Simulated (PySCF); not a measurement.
**Run report: C₅H₄F₂, core-level calculation**

- system: C₅H₄F₂
- method: delta-SCF UKS PBE0, pcX-2 on the ionised atom, pcseg-1 elsewhere, spin-free X2C (PySCF 2.14.0)

Figures and captions count atoms from 1; the log counts them from 0 in places.

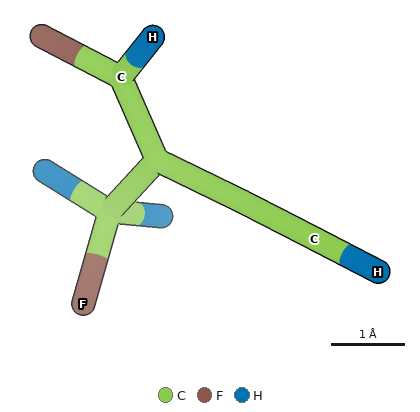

**Figure 1.** The structure as given in the input (stick view, seen at a tilt). Bond lengths as drawn: C–C 1.21 to 1.50 Å, C–F 1.32 to 1.37 Å and C–H 1.07 to 1.10 Å.

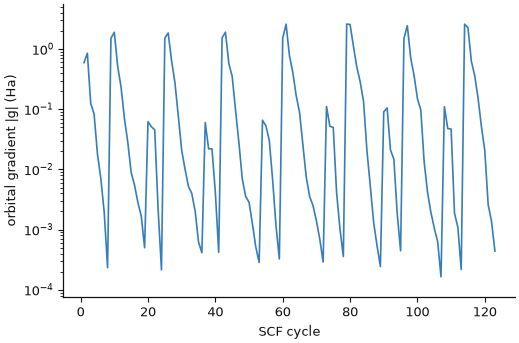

**Figure 2.** Convergence of the self-consistent field: orbital gradient |g| against the SCF cycle. All cycles printed in the log are drawn one after another.

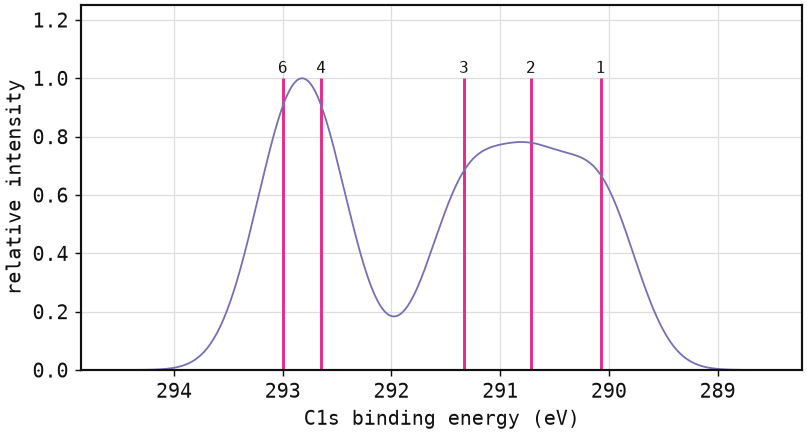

**Figure 3.** C1s binding energies by ΔSCF of the atoms computed, labelled by atom number, with a Gaussian envelope of 0.8 eV full width. They run from 290.08 eV (atom 1) to 293.00 eV (atom 6).

These pictures come from the run below.

**Input file**
```
{"job": {"kind": "xps", "xc": "PBE0"}, "charge": 0, "multiplicity": 1}
C      2.402818    -0.692330    -0.063061
C      1.271448    -0.255527    -0.088887
C     -0.072655     0.215807    -0.121384
C     -0.313873     1.534866    -0.182934
F     -1.543096     2.023982    -0.208663
C     -1.188240    -0.790806    -0.073167
F     -1.105966    -1.548528     1.064225
H      3.405320    -1.077410    -0.032988
H      0.461809     2.303972    -0.227802
H     -1.118682    -1.465332    -0.943683
H     -2.159687    -0.274376    -0.096985
```

The first line tells a small driver script what to run in PySCF; the rest is the geometry in Å.

Launched with:
```bash
OMP_NUM_THREADS=1 python <driver script> task.json out
```

**What the program printed**
```
ground state, core basis on atom 0 (C), 149 functions
  cycle   1  E = -392.20136012  |g| = 5.94e-01
  cycle   2  E = -392.12476558  |g| = 8.52e-01
  cycle   3  E = -392.26833759  |g| = 1.25e-01
  cycle   4  E = -392.27088667  |g| = 8.30e-02
  cycle   5  E = -392.27251132  |g| = 1.80e-02
  cycle   6  E = -392.27257619  |g| = 7.04e-03
  cycle   7  E = -392.27258644  |g| = 1.95e-03
  cycle   8  E = -392.27258810  |g| = 2.33e-04
  E(ground) = -392.27256135 Eh
hole in C 1s of atom 0
  cycle   1  E = -381.03849321  |g| = 1.51e+00
  cycle   2  E = -380.09162970  |g| = 1.90e+00
[... 103 cycles left out ...]
  cycle   1  E = -366.00407300  |g| = 2.59e+00
  cycle   2  E = -365.58551209  |g| = 2.26e+00
  cycle   3  E = -366.71365598  |g| = 6.29e-01
  cycle   4  E = -366.83978403  |g| = 3.63e-01
  cycle   5  E = -366.89385472  |g| = 1.52e-01
  cycle   6  E = -366.90426700  |g| = 5.13e-02
  cycle   7  E = -366.90535123  |g| = 2.04e-02
  cycle   8  E = -366.90557928  |g| = 2.61e-03
  cycle   9  E = -366.90558349  |g| = 1.36e-03
  cycle  10  E = -366.90558378  |g| = 4.39e-04
  E(ion) = -366.90508562 Eh   <S^2> = 0.7559   hole on atom = 1.000   binding energy = 691.587 eV
```

**Summary**

| quantity | value |
| --- | --- |
| outcome | converged |
| hardware | 1 CPU thread, shared host |
| wall time | 61 s |
| peak memory | 0.63 GiB |

Hardware used: one thread of Arm Neoverse V1. The machine was shared with other jobs.
